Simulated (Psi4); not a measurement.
# C3H7Cl (1-chloropropane): r2SCAN/6-31G(d) (spherical functions)

What is the vertical singlet–triplet gap of C3H7Cl (1-chloropropane) at r2SCAN/6-31G* (spherical functions)? 

The results are computed with Psi4 1.11.

1 further run of the same task is left out (set aside as unsound or not needed).

### 1 The system as given

C3H7Cl has 11 atoms, charge 0, and is taken as a singlet. As SMILES, `CCCCl`. The coordinates come from a PBE0-D4/def2-TZVP relaxation. This is one conformer, not always the lowest.

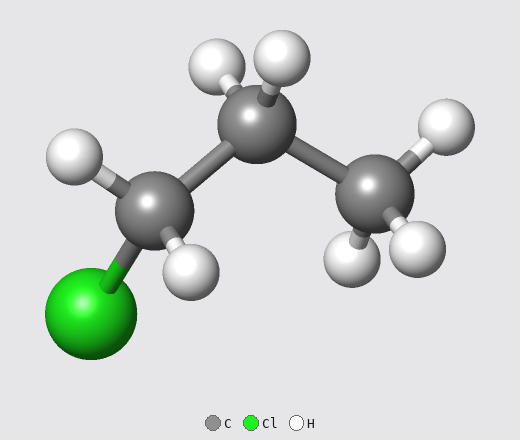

Viewed from a chosen angle; carbon grey, chlorine green, hydrogen white.

### 2 Energy and gradient at r2SCAN/6-31G(d) (spherical functions)

Input file job.py:

```python
import psi4

psi4.set_memory(1600000000)
psi4.set_num_threads(1)
psi4.core.set_output_file('run.log', False)

geom = psi4.geometry("""
0 1
C
C 1 1.517307
C 2 1.511415 1 113.96846
Cl 3 1.789729 2 112.21251 1 -64.72474
H 1 1.091392 2 110.99165 3 61.10374
H 1 1.091651 5 108.0186 2 -121.8458
H 1 1.09362 5 107.83681 6 -116.28149
H 2 1.094 3 108.95899 4 59.07326
H 2 1.096773 8 106.53416 3 -114.79865
H 3 1.089194 2 111.57483 8 -59.80275
H 3 1.090758 10 108.92529 2 123.58477
units angstrom
symmetry c1
""")

psi4.set_options({
    'basis': '6-31G*',
    'puream': True,
    'e_convergence': 1e-09,
    'd_convergence': 1e-08,
    'scf_type': 'pk',
    'dft_radial_points': 99,
    'dft_spherical_points': 590,
})

e_tot, wfn = psi4.gradient('r2scan', return_wfn=True)
psi4.oeprop(wfn, 'WIBERG_LOWDIN_INDICES', 'MULLIKEN_CHARGES', 'LOWDIN_CHARGES')
print('gradient / Eh bohr^-1')
print(e_tot.np.round(6))
print(f'energy = {wfn.energy():.10f} Eh')
```

On the command line:

```sh
python job.py
```

run.log:

```text
[...]
  Running in c1 symmetry.
[...]
  Nuclear repulsion =  163.291938555033170
[...]
  Multiplicity = 1
[...]
  Nalpha       = 21
  Nbeta        = 21
[...]
    Number of basis functions: 74
[...]
   @RKS iter   1:  -578.29713749789778   -1.49162e-01   1.01284e-02 ADIIS/DIIS
[...]
   @RKS iter  12:  -578.60406292309426   -9.09495e-13   1.60153e-09 DIIS
[...]
    Orbital Energies [Eh]
    ---------------------
    Doubly Occupied:
       1A   -101.170728     2A    -10.097223     3A    -10.051651
       4A    -10.030986     5A     -9.347380     6A     -7.093268
       7A     -7.082964     8A     -7.082793     9A     -0.822968
      10A     -0.737456    11A     -0.644986    12A     -0.559179
      13A     -0.444764    14A     -0.437257    15A     -0.396877
      16A     -0.373023    17A     -0.336964    18A     -0.328494
      19A     -0.314078    20A     -0.262996    21A     -0.260551
[...]
  @RKS Final Energy:  -578.60406292309426
   => Energetics <=
    Nuclear Repulsion Energy =            163.2919385550331697
    One-Electron Energy =               -1117.8381151224564292
    Two-Electron Energy =                 423.0149387195668851
    DFT Exchange-Correlation Energy =     -47.0728250752378941
    Empirical Dispersion Energy =           0.0000000000000000
    VV10 Nonlocal Energy =                  0.0000000000000000
    Total Energy =                       -578.6040629230942614
[...]
 Multipole Moments:
 ------------------------------------------------------------------------------------
     Multipole            Electronic (a.u.)      Nuclear  (a.u.)        Total (a.u.)
 ------------------------------------------------------------------------------------
 L = 1.  Multiply by 2.5417464519 to convert [e a0] to [Debye]
 Dipole X            :         -5.2801921            5.9641685            0.6839764
 Dipole Y            :         -6.6042939            7.1307798            0.5264859
 Dipole Z            :          2.7788724           -2.6746573            0.1042151
 Magnitude           :                                                    0.8694090
[...]
  -Total Gradient:
     Atom            X                  Y                   Z
    ------   -----------------  -----------------  -----------------
       1       -0.000049208880     0.000051813358     0.002233982690
       2        0.000161547220    -0.002396415283    -0.000785080445
       3       -0.004354658248    -0.000707836338    -0.001962665066
       4        0.006966597533     0.004261240875     0.001713884550
       5        0.002416563971     0.001225945289     0.001043870116
       6       -0.000068863948    -0.002796357806     0.000975292971
       7       -0.002391623655     0.001500101365     0.001035894491
       8        0.002387267266    -0.001604358522    -0.001059888081
       9       -0.002588706750    -0.001195398831    -0.001121533054
      10       -0.000719117720    -0.000327415098    -0.003262056599
      11       -0.002806054856     0.001361757686     0.000919170298
[...]
  Mulliken Charges: (a.u.)
   Center  Symbol    Alpha    Beta     Spin     Total
       1     C     3.26416  3.26416  0.00000 -0.52833
       2     C     3.15850  3.15850  0.00000 -0.31700
       3     C     3.21114  3.21114  0.00000 -0.42228
       4    CL     8.54245  8.54245  0.00000 -0.08490
       5     H     0.39953  0.39953  0.00000  0.20093
       6     H     0.40981  0.40981  0.00000  0.18037
       7     H     0.41398  0.41398  0.00000  0.17203
       8     H     0.40588  0.40588  0.00000  0.18825
       9     H     0.41126  0.41126  0.00000  0.17748
      10     H     0.39050  0.39050  0.00000  0.21901
      11     H     0.39278  0.39278  0.00000  0.21443
[...]
```

The script printed:

```text
gradient / Eh bohr^-1
[[-4.900e-05  5.200e-05  2.234e-03]
 [ 1.620e-04 -2.396e-03 -7.850e-04]
 [-4.355e-03 -7.080e-04 -1.963e-03]
 [ 6.967e-03  4.261e-03  1.714e-03]
 [ 2.417e-03  1.226e-03  1.044e-03]
 [-6.900e-05 -2.796e-03  9.750e-04]
 [-2.392e-03  1.500e-03  1.036e-03]
 [ 2.387e-03 -1.604e-03 -1.060e-03]
 [-2.589e-03 -1.195e-03 -1.122e-03]
 [-7.190e-04 -3.270e-04 -3.262e-03]
 [-2.806e-03  1.362e-03  9.190e-04]]
energy = -578.6040629231 Eh
```

It took 54 s on 1 thread of Intel Xeon Platinum 8375C at 2.90GHz (Ice Lake), shared host; peak memory 1 GiB.

### 3 The triplet

Input file c3h7cl.dat:

```
memory 1600 MB

molecule {
  0 3
  C
  C 1 R2
  C 2 R3 1 A3
  Cl 3 R4 2 A4 1 D4
  H 1 R5 2 A5 3 D5
  H 1 R6 5 A6 2 D6
  H 1 R7 5 A7 6 D7
  H 2 R8 3 A8 4 D8
  H 2 R9 8 A9 3 D9
  H 3 R10 2 A10 8 D10
  H 3 R11 10 A11 2 D11

  R2 = 1.517307
  R3 = 1.511415
  A3 = 113.96846
  R4 = 1.789729
  A4 = 112.21251
  D4 = -64.72474
  R5 = 1.091392
  A5 = 110.99165
  D5 = 61.10374
  R6 = 1.091651
  A6 = 108.0186
  D6 = -121.8458
  R7 = 1.09362
  A7 = 107.83681
  D7 = -116.28149
  R8 = 1.094
  A8 = 108.95899
  D8 = 59.07326
  R9 = 1.096773
  A9 = 106.53416
  D9 = -114.79865
  R10 = 1.089194
  A10 = 111.57483
  D10 = -59.80275
  R11 = 1.090758
  A11 = 108.92529
  D11 = 123.58477
  symmetry c1
}

set {
  basis                6-31G*
  reference            uks
  puream               true
  e_convergence        1e-09
  d_convergence        1e-08
  scf_type             pk
  dft_radial_points    99
  dft_spherical_points 590
  maxiter              200
}

e_tot, wfn = gradient('r2scan', return_wfn=True)
```

On the command line:

```sh
psi4 -n 1 c3h7cl.dat c3h7cl.out
```

c3h7cl.out, cut to the lines that bear on the results:

```text
[...]
  Running in c1 symmetry.
[...]
  Nuclear repulsion =  163.291938555033170
[...]
  Multiplicity = 3
[...]
  Nalpha       = 22
  Nbeta        = 20
[...]
    Number of basis functions: 74
[...]
   @UKS iter   1:  -577.94363657934480    2.04339e-01   1.15913e-02 DIIS/ADIIS
[...]
   @UKS iter  19:  -578.35039236423017   -1.70530e-12   7.73188e-09 DIIS
[...]
   @S^2 Observed:                2.004946670E+00
[...]
  @UKS Final Energy:  -578.35039236423017
   => Energetics <=
    Nuclear Repulsion Energy =            163.2919385550331697
    One-Electron Energy =               -1117.2366429104959025
    Two-Electron Energy =                 422.6768640287355083
    DFT Exchange-Correlation Energy =     -47.0825520375029356
    Empirical Dispersion Energy =           0.0000000000000000
    VV10 Nonlocal Energy =                  0.0000000000000000
    Total Energy =                       -578.3503923642301743
[...]
 Multipole Moments:
[...]
  -Total Gradient:
     Atom            X                  Y                   Z
    ------   -----------------  -----------------  -----------------
       1       -0.001343031247    -0.000769267952     0.003104189808
       2       -0.012766135842     0.002978513763    -0.011829346397
       3       -0.107037189676    -0.089894240248    -0.011087586239
       4        0.132743290696     0.082180876270     0.030239335695
       5        0.003867893533     0.002234148888     0.001676167096
       6        0.000283378122    -0.002576080774     0.001676578010
       7       -0.002671816542     0.001583933851     0.000903172608
       8        0.005928167853    -0.002923751796    -0.000665816327
       9       -0.000920749023    -0.008764375002     0.002837047579
      10       -0.006704871660     0.006185544023    -0.014064078029
      11       -0.012305932464     0.009302765276    -0.002970837078
[...]
```

It took 1.9 min on 1 thread of Intel Xeon Platinum 8375C at 2.90GHz (Ice Lake), shared host; peak memory 1 GiB.

### 4 Results

Level: r2SCAN/6-31G* (spherical functions).

```
                                        quantity          value
                           singlet: total energy  -578.60406 Eh
                          singlet: dipole moment         2.21 D
                            singlet: HOMO energy       -7.09 eV
                            singlet: LUMO energy        0.45 eV
                          singlet: HOMO–LUMO gap        7.54 eV
               singlet: largest force on an atom     0.429 eV/Å
                           triplet: total energy  -578.35039 Eh
                          triplet: dipole moment         1.19 D
     triplet: HOMO energy (highest over α and β)       -0.55 eV
                                   triplet: ⟨S²⟩          2.005
               triplet: largest force on an atom     8.177 eV/Å
vertical energy of the triplet above the singlet       6.903 eV
```

What this shows: At this shape the triplet lies 6.90 eV (159 kcal/mol) above the singlet. The largest force (singlet) is 0.43 eV/Å: the shape isn't a stationary point for this species at this level. Mulliken charges (singlet) run from -0.53 on C1 to +0.22 on H10.
